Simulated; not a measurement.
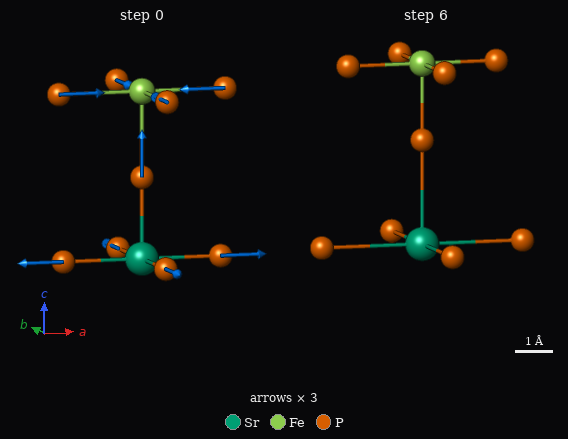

The structure of crystalline SrFeP₆ (built on the ZrTiF6 type) (coarse preliminary run) before (left) and after (right) a relaxation, at one scale. The blue arrows give the displacements (the part carried along by the change of the cell is left out), 3 times their true length.

The picture is a ball-and-stick view of the atoms within 4.2 Å of the atom that moves most (axes of the conventional cell (4 times the calculation's cell)), seen slightly off an axis. Lengths and directions refer to the drawn axes.

Case: ZrTiF6 type (Fm-3m, No. 225).

These are results of an electronic-structure code, DFT PBE, scalar-relativistic, plane waves, PAW, not measurements. Set-up: plane-wave cutoff 420 eV; k-point mesh 4 × 4 × 4; occupations gaussian; smearing width 0.1 eV; collinear spin; cell and atoms relaxed; force threshold 0.04 eV/Å; at most 70 steps.

### Summarise the run.

Over 5 accepted moves (6 points after the start) the energy falls by 8.274 eV per cell of the calculation. The largest force component goes from 6.3 to 0.0098 eV/Å. The pressure goes from 9.65 to 0.27 GPa. At 1 point the geometry stayed and the basis and grid were re-selected for the new cell (energy shift of 49.5 meV per cell of the calculation at most each time). The largest moves relative to the cell, 0.44 Å, are those of P atoms. Fe and Sr stay in place. The volume changes by +25.3 %, with a = b = c 9.250 → 9.973 Å (+7.8 %). Near-neighbour distances that change, for instance: P–Sr 2.249 → 2.868 Å, P–P 3.360 → 2.996 Å, Fe–P 2.376 → 2.118 Å. The space group stays Fm-3m (No. 225). The program noted that the starting moments weren't kept. The run may lie on a higher electronic state than the lowest, so the end point isn't shown to be the ground-state structure. The run took 2.3 min on 1 thread of Arm Neoverse V1, on a shared host, peak memory 0.58 GiB.
